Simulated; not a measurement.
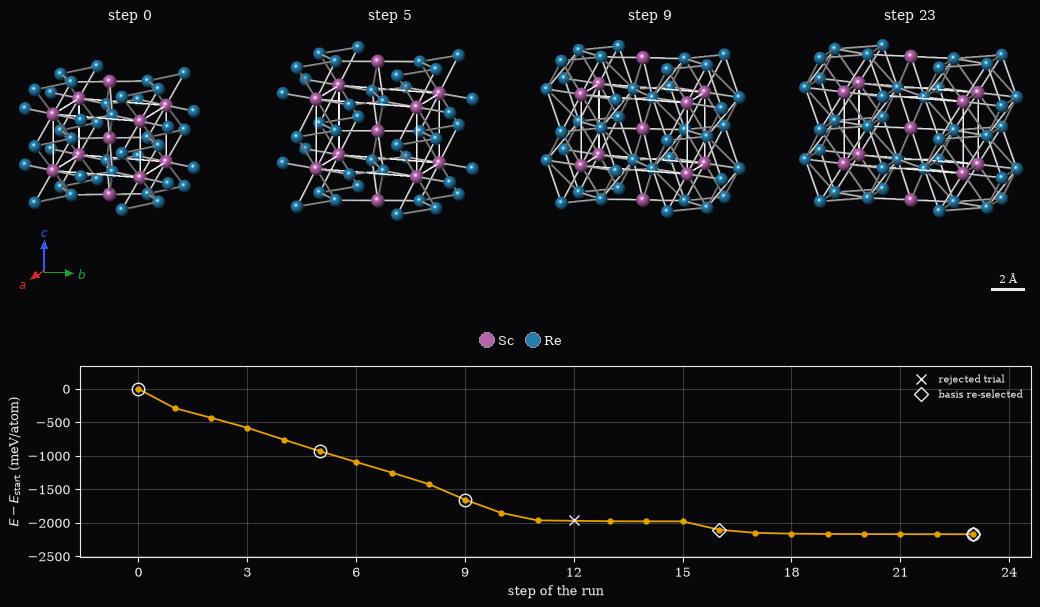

Frames of a relaxation of crystalline ScRe$_{2}$ (built on the marcasite_58 type) (coarse preliminary run), marked on the history of the run. A ball-and-stick model of the cell of the calculation, seen slightly off an axis.

Case: marcasite type (Pnnm, No. 58).

All numbers below come from DFT PBE, scalar-relativistic, plane waves, PAW.

Input
```yaml
crystal:
  lattice:
    - [4.7373166829, 0.0, 0.0]
    - [0.0, 5.7818584526, 0.0]
    - [0.0, 0.0, 3.6094247435]
  atoms:
    - { symbol: Sc, position: [0.0, 0.0, 0.0] }
    - { symbol: Sc, position: [0.5, 0.5, 0.5] }
    - { symbol: Re, position: [0.2004, 0.3787, 0.0] }
    - { symbol: Re, position: [0.7996, 0.6213, 0.0] }
    - { symbol: Re, position: [0.7004, 0.1213, 0.5] }
    - { symbol: Re, position: [0.2996, 0.8787, 0.5] }
basis:
  ecutwfc: 420
kpoints:
  mp_grid: { grid: [4, 4, 6] }
hamiltonian:
  xc: pbe
scf:
  occupations: { method: gaussian, width: 0.1 }
  lower_state_search: "off"
output:
  forces: true
  stress: true
  eigenvalues: true
relax:
  adjacent_minimum: "off"
  f_tol: 0.04
  max_steps: 70
  cell: { stress_tol: 0.4 }
```

Launched with:
```bash
dft run input.yaml --threads 1 --pin off --max-ram 2560MiB --backend cpu --events-out ev --progress --plain --runs-dir out
```

> What happens along the run?

The largest moves relative to the cell, 0.32 Å, are those of Re3, Re4, Re5 and Re6. Re5 goes along [−2 1 0]. Sc stays in place. The volume changes by −0.7 %, with a 4.737 → 2.710 Å (−42.8 %), b 5.782 → 7.898 Å (+36.6 %), c 3.609 → 4.588 Å (+27.1 %). Among the contacts that change: Re3–Re3 4.737 → 2.710 Å, Sc1–Sc1 4.737 → 2.710 Å, Sc1–Re5 3.842 → 3.132 Å, Sc1–Re5 (another image) 2.401 → 2.780 Å. Among the angles between lasting bonds that change: Re4–Re3–Re4 117.2° → 55.5°, Sc1–Re3–Re4 103.0° → 154.7°, Sc2–Re3–Re4 107.6° → 71.3°. The space group stays Pnnm (No. 58). Over 20 accepted moves (23 points after the start) the energy falls by 2168 meV per atom. The largest force component goes from 0.51 to 0.0098 eV/Å. The pressure goes from 33.77 to −0.28 GPa. The line search rejected the trial step at point 12 of the run. The SCF was repeated twice at an unchanged geometry on a basis and grid sized afresh for the cell, which shifted the energy by 125 meV per atom at most. From step 0 to 5: Re atoms move most (0.03 Å), volume +24.4 %, energy −928 meV per atom. From step 5 to 9: Re atoms move most (0.11 Å), volume −16.3 %, energy −724 meV per atom. From step 9 to 23: Re atoms move most (0.22 Å), volume −4.6 %, energy −516 meV per atom.

Run time: the PBE cell relaxation behind this (6 atoms in its input) took 3.2 min (wall time) on one thread of Arm Neoverse V2, with a peak memory of 0.45 GiB. The host was shared, and the program was a development build.
